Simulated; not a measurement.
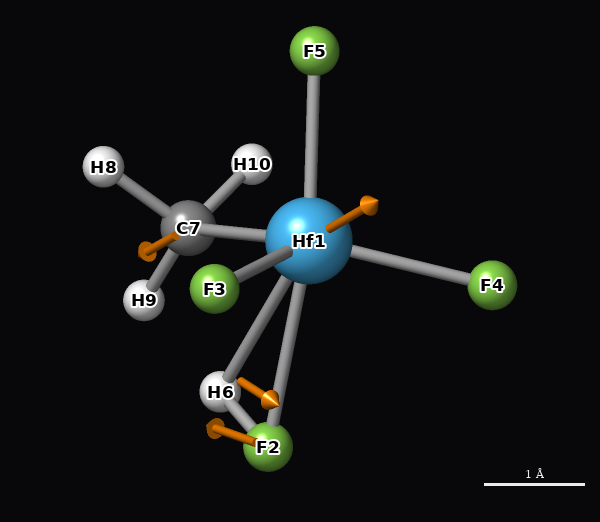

Arrows show the forces on the atoms, 0.8 Å of arrow for 1 eV/Å; forces under a tenth of the largest aren't drawn. Charge 0, singlet. Level of theory: PBE0-D4/def2-SVP.

List the force components in the frame of the picture (x right, y up, z towards the viewer), in eV/Å.

```json
{"atom": "Hf1", "Fx": "0.62", "Fy": "0.36", "Fz": "0.95"}
{"atom": "F2", "Fx": "−0.63", "Fy": "0.22", "Fz": "−0.96"}
{"atom": "F3", "Fx": "0.00", "Fy": "0.00", "Fz": "0.00"}
{"atom": "F4", "Fx": "0.00", "Fy": "0.00", "Fz": "0.00"}
{"atom": "F5", "Fx": "0.00", "Fy": "0.00", "Fz": "0.00"}
{"atom": "H6", "Fx": "0.49", "Fy": "−0.31", "Fz": "0.74"}
{"atom": "C7", "Fx": "−0.47", "Fy": "−0.27", "Fz": "−0.73"}
{"atom": "H8", "Fx": "0.00", "Fy": "0.00", "Fz": "0.00"}
{"atom": "H9", "Fx": "0.00", "Fy": "0.00", "Fz": "0.00"}
{"atom": "H10", "Fx": "0.00", "Fy": "0.00", "Fz": "0.00"}
```

The PBE0-D4/def2-SVP run behind this (10 atoms in its input) took 2.1 min of wall time on 8 threads of Intel Xeon at 2.5 GHz. The command was `dft run in.yaml --threads 8 --pin off --events-out ev --progress --plain --max-ram 19148MiB`. The host was shared with other jobs. The program was a development build.
